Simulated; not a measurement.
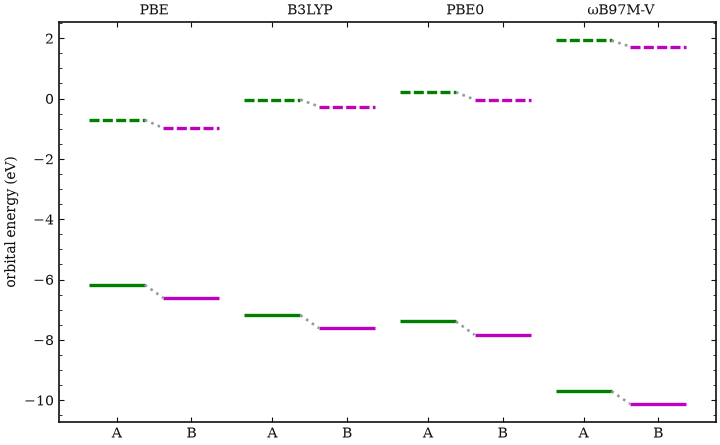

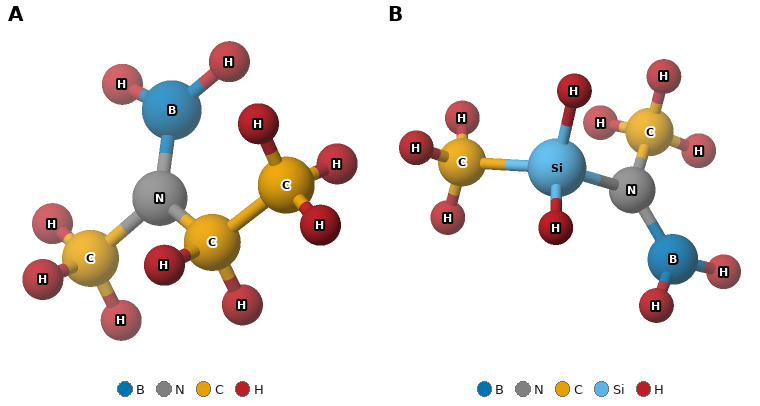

One change: A, C₃H₁₀BN (SMILES BN(C)CC), becomes B, C₂H₁₀BNSi (SMILES BN(C)[SiH2]C). C₂H₅ on N is replaced by CH₅Si (bound through Si). HOMO (solid) and LUMO (dashed) computed in def2-TZVPP at PBE0-D4/def2-TZVP geometries, both minima by their frequencies, gas phase. Empty levels above zero depend strongly on the basis.

What does the change do to HOMO and LUMO?

PBE: the HOMO falls by 0.44 eV, the LUMO falls by 0.28 eV, and the separation goes from 5.47 to 5.63 eV. B3LYP: the HOMO falls by 0.43 eV, the LUMO falls by 0.23 eV, and the separation goes from 7.15 to 7.35 eV. PBE0: the HOMO falls by 0.44 eV, the LUMO falls by 0.25 eV, and the separation goes from 7.60 to 7.80 eV. ωB97M-V: the HOMO falls by 0.42 eV, the LUMO falls by 0.20 eV, and the separation goes from 11.63 to 11.85 eV.

Do the functionals agree on the effect?

They agree on the direction for both levels; the HOMO shift lies between −0.44 and −0.42 eV and the LUMO shift between −0.28 and −0.20 eV, while the separations themselves differ by up to 6.2 eV between functionals.

Known limits of this run: one conformer of each flexible molecule.
